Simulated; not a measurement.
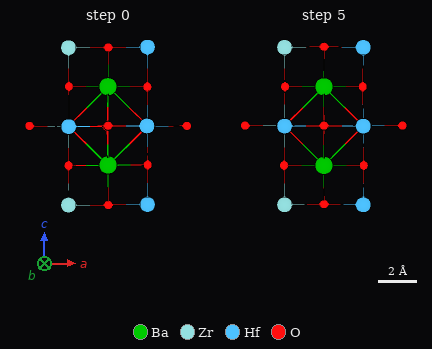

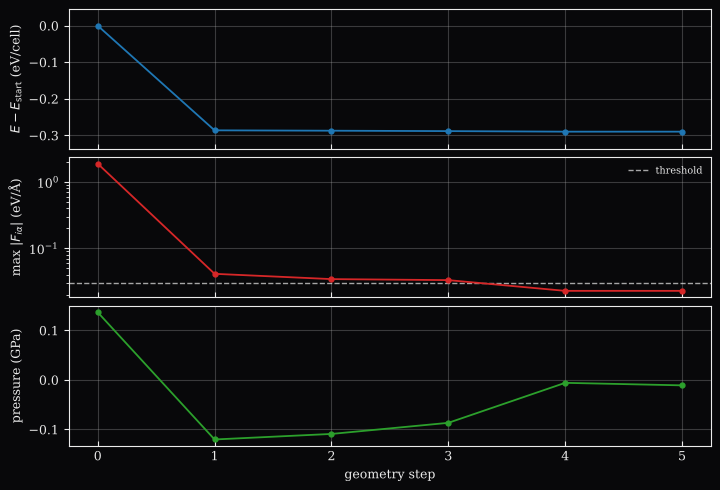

First and last geometry of a relaxation of a crystal of Ba8Zr3Hf5O24 (a generated structure, set up in P1), with the history of the run. A ball-and-stick model of the atoms within 5.0 Å of the atom that moves most (axes of the cell of the calculation), seen along the b axis.

Computed with DFT, PBEsol, PAW, plane waves.

The input:
```yaml
crystal:
  lattice:
    - [8.332961, 0.000000, 0.000000]
    - [0.000000, 8.332961, 0.000000]
    - [0.000000, 0.000000, 8.332961]
  atoms:
    - { symbol: Ba, position: [0.002279, 0.996191, 0.000059] }
    - { symbol: Ba, position: [0.997806, 0.002111, 0.498317] }
    - { symbol: Ba, position: [0.999597, 0.498018, 0.000249] }
    - { symbol: Ba, position: [0.000369, 0.500165, 0.503265] }
    - { symbol: Ba, position: [0.495611, 0.000056, 0.003885] }
    - { symbol: Ba, position: [0.500833, 0.005534, 0.496947] }
    - { symbol: Ba, position: [0.494748, 0.500252, 0.000006] }
    - { symbol: Ba, position: [0.500615, 0.496974, 0.501849] }
    - { symbol: Zr, position: [0.249194, 0.248378, 0.247779] }
    - { symbol: Zr, position: [0.749049, 0.746799, 0.248388] }
    - { symbol: Zr, position: [0.752601, 0.748868, 0.745809] }
    - { symbol: Hf, position: [0.247412, 0.253591, 0.750939] }
    - { symbol: Hf, position: [0.250865, 0.747932, 0.251910] }
    - { symbol: Hf, position: [0.247705, 0.749549, 0.749393] }
    - { symbol: Hf, position: [0.749429, 0.249754, 0.250085] }
    - { symbol: Hf, position: [0.749982, 0.250850, 0.746888] }
    - { symbol: O, position: [0.250877, 0.249392, 0.003951] }
    - { symbol: O, position: [0.250130, 0.254599, 0.497825] }
    - { symbol: O, position: [0.249936, 0.748167, 0.999254] }
    - { symbol: O, position: [0.252022, 0.749806, 0.503820] }
    - { symbol: O, position: [0.746432, 0.252863, 0.003040] }
    - { symbol: O, position: [0.752069, 0.248404, 0.500467] }
    - { symbol: O, position: [0.752168, 0.747698, 0.001453] }
    - { symbol: O, position: [0.749886, 0.747683, 0.499357] }
    - { symbol: O, position: [0.998673, 0.251832, 0.253728] }
    - { symbol: O, position: [0.000615, 0.251667, 0.752312] }
    - { symbol: O, position: [0.001687, 0.752174, 0.249029] }
    - { symbol: O, position: [0.992480, 0.752058, 0.747493] }
    - { symbol: O, position: [0.496920, 0.248990, 0.250413] }
    - { symbol: O, position: [0.499412, 0.252629, 0.751034] }
    - { symbol: O, position: [0.500678, 0.749515, 0.252008] }
    - { symbol: O, position: [0.501415, 0.746786, 0.751244] }
    - { symbol: O, position: [0.246715, 0.999473, 0.251693] }
    - { symbol: O, position: [0.254082, 0.004173, 0.749278] }
    - { symbol: O, position: [0.251065, 0.500350, 0.249713] }
    - { symbol: O, position: [0.250978, 0.499756, 0.754103] }
    - { symbol: O, position: [0.749957, 0.001267, 0.249040] }
    - { symbol: O, position: [0.748238, 0.997314, 0.748715] }
    - { symbol: O, position: [0.750547, 0.499712, 0.251565] }
    - { symbol: O, position: [0.748801, 0.500148, 0.751621] }
  symmetry: { detect: false }
kpoints:
  mp_grid: { grid: [1, 1, 1], shift: [0.25, 0.25, 0.25] }
hamiltonian:
  xc: pbesol
scf:
  occupations: { method: fermi_dirac, width: 0.01 }
relax:
  f_tol: 0.03
  max_steps: 80
  escape_saddle: false
  adjacent_minimum: "off"
  cell: { fix: [shape] }
output:
  forces: true
  eigenvalues: true
  populations: true
```

Q: Did the run converge, and what did it change?

A: It converged. The atom that moves furthest is O28 (0.066 Å along +a). Largest moves by element: O 0.066 Å, Ba 0.055 Å, Zr 0.047 Å, Hf 0.037 Å. The cell stays as it was. Some distances before and after: Zr11–O28 1.999 → 2.092 Å, Ba1–O27 2.905 → 2.985 Å, Ba4–O27 2.983 → 2.910 Å, Ba4–Zr11 3.556 → 3.610 Å. Among the angles between lasting bonds that change: O38–Zr11–O40 177.2° → 179.9°, Ba1–O28–Zr11 92.4° → 89.8°, Ba1–O28–Ba4 176.6° → 178.8°. The space group stays P1 (No. 1). The energy falls by 0.290 eV per cell of the calculation in 5 geometry steps. Largest force component: 1.9 eV/Å at the start, 0.023 eV/Å at the end. Pressure: 0.14 GPa at the start and −0.01 GPa at the end. Cost: 8.8 s on 1 × NVIDIA GB300 Max-Q with 8 threads of Arm Neoverse-V2, peak memory 2 GiB.

| step | E − E(0), meV/atom | largest force component, eV/Å | pressure, GPa |
| --- | --- | --- | --- |
| 0 | 0.00 | 1.8836 | 0.14 |
| 1 | -7.15 | 0.0412 | -0.12 |
| 2 | -7.18 | 0.0343 | -0.11 |
| 3 | -7.20 | 0.0331 | -0.09 |
| 4 | -7.24 | 0.0228 | -0.01 |
| 5 | -7.24 | 0.0228 | -0.01 |
